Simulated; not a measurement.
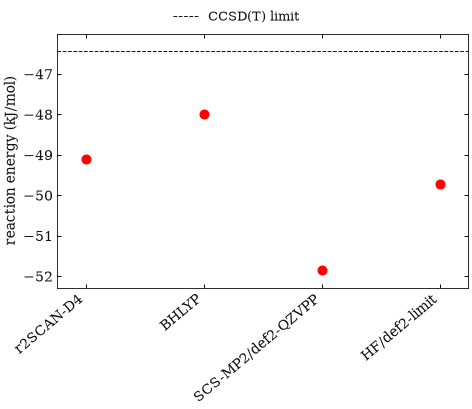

Electronic reaction energy of InAlH₃Cl ([AlH2][InH][Cl]) + CH₆N₂ (NCN) → CH₇AlN₂ (NC[NH][AlH2]) + InH₂Cl ([Cl][InH2]) (SMILES in brackets) at several levels (functionals in def2-TZVPP unless a basis is named), isolated molecules at PBE0-D4 triple-zeta geometries, minima by their frequencies, no zero-point or thermal terms. The line is frozen-core CCSD(T) at the basis limit (MP2 extrapolated from triple and quadruple zeta, plus CCSD(T) less MP2 in a smaller set). No dispersion term is added to BHLYP. The distance of SCS-MP2/def2-QZVPP to the limit includes basis error. Core potentials past Kr. The limit lies 4.1 kJ/mol from CCSD(T)/def2-TZVPP, so the line itself is uncertain by a part of that.

### What do zero-point energy and temperature add?

Zero-point change −10.7 kJ/mol; at 298.15 K and 1 bar the CCSD(T) limit plus thermal terms gives an enthalpy of reaction of −58.8 and a free energy of −51.2 kJ/mol (harmonic PBE0-D4 modes, ideal gas).

### Give the values.

```csv
level,kJ/mol,less CCSD(T) limit
r2SCAN-D4,−49.1,−2.7
BHLYP,−48.0,−1.6
SCS-MP2/def2-QZVPP,−51.9,−5.4
HF/def2-limit,−49.7,−3.3
CCSD(T) limit,−46.4,0.0
```

Note: outer-core shells are correlated without core-valence functions, which makes the correlated values less sure; spin-orbit coupling is left out, and with In it can shift these values; one conformer of each flexible molecule.
